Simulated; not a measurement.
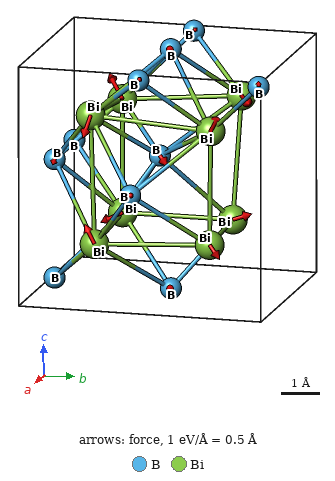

Starting geometry of a crystal of BiB (built on the CsCl type) with the computed forces as red arrows. Style: ball-and-stick. Shown: the cell of the calculation, slightly off an axis.

Case: shaken.

Level of theory: DFT, PBEsol, plane waves, PAW. (plane-wave cutoff 420 eV; k-point mesh 4 × 4 × 4; occupations fermi dirac; smearing width 0.05 eV; no spin polarisation; cell and atoms relaxed; force threshold 0.01 eV/Å; at most 120 steps)

> What follows when this structure is relaxed?

It isn't relaxed: the largest force vector, on a Bi atom, is 2.02 eV/Å. The final displacements have little in common with the starting forces (cosine between the two patterns 0.12). A B atom moves most relative to the cell: 2.76 Å along [0 −1 −2]. Largest moves by element: B 2.76 Å, Bi 1.24 Å. The volume changes by +15.7 %, with a 6.731 → 7.478 Å (+11.1 %), b 6.649 → 6.924 Å (+4.1 %), c 6.507 → 6.716 Å (+3.2 %), α 90.9° → 80.5°, β 89.8° → 89.4°, γ 88.8° → 79.3°. Near-neighbour distances that change, for instance: B–Bi 5.694 → 2.433 Å, B–Bi 2.771 → 5.941 Å, B–Bi 2.842 → 5.561 Å, B–Bi 2.975 → 5.632 Å. New near contacts form: B–B (2.86 → 1.62 Å), B–B (3.18 → 1.66 Å), B–B (3.21 → 1.64 Å), B–Bi (3.12 → 2.34 Å). Near contacts open: B–Bi (2.58 → 3.69 Å), B–Bi (2.71 → 3.96 Å), B–Bi (2.72 → 4.96 Å), B–Bi (2.77 → 5.94 Å). Bond angles that change, for instance: B–Bi–B 173.6° → 114.9°, B–Bi–B 112.9° → 69.2°, B–Bi–B 65.9° → 104.8°. The space group stays P1 (No. 1). After 36 accepted moves (38 points after the start) the energy has fallen by 759 meV per atom. Largest force component: 1.9 eV/Å at the start, 0.0098 eV/Å at the end. The pressure goes from 3.86 to 0.01 GPa. At 2 points the geometry stayed and the basis and grid were re-selected for the new cell (energy shift of 6.6 meV per atom at most each time). Cost: 8.7 min on 1 × NVIDIA H100 80GB HBM3 with 2 threads of AMD EPYC 7R13 Processor (Zen 3), on a shared host, peak memory 1.3 GiB.
